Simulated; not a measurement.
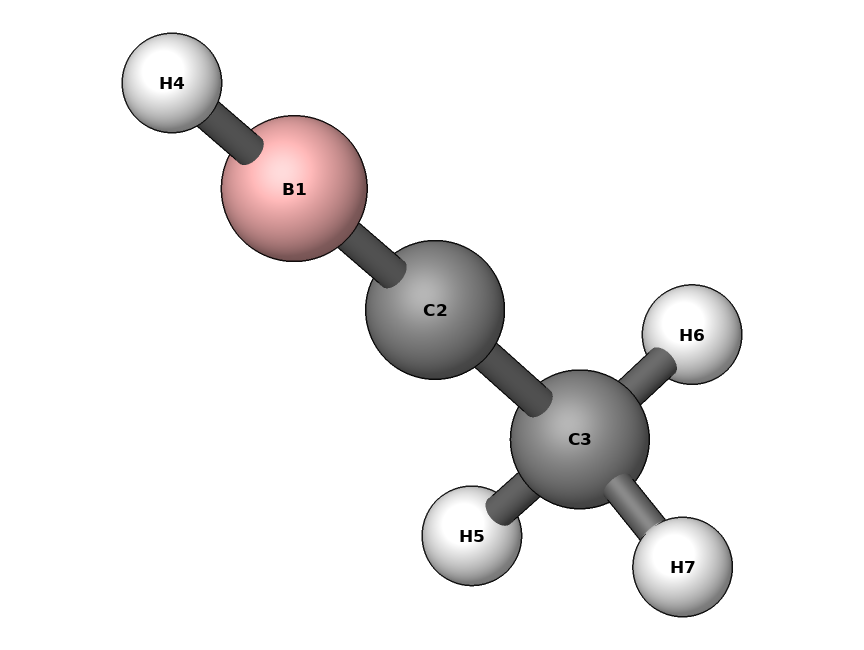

The questions are on Mulliken charges. Charge 0, doublet. Computed geometry: PBE-D4/def2-SVP optimisation. No frequency run is at hand to confirm it as a minimum. Properties computed with UKS PBE-D4/def2-SVP.

Which atom carries the highest charge (most positive or least negative)?

Answer. H5 (0.07 e).

And the lowest?

Answer. B1 (−0.28 e).

List the Mulliken charges.

| atom | value (e) |
| --- | --- |
| B1 | −0.28 |
| C2 | 0.00 |
| C3 | 0.03 |
| H4 | 0.05 |
| H5 | 0.07 |
| H6 | 0.06 |
| H7 | 0.06 |

Mulliken values depend strongly on the basis set and can even reverse the polarity of a bond.

Timing: the run behind this (7 atoms in its input) took 28 s on 2 threads of Arm Neoverse V1. The host was shared, so the time is rough. The program was a development build.
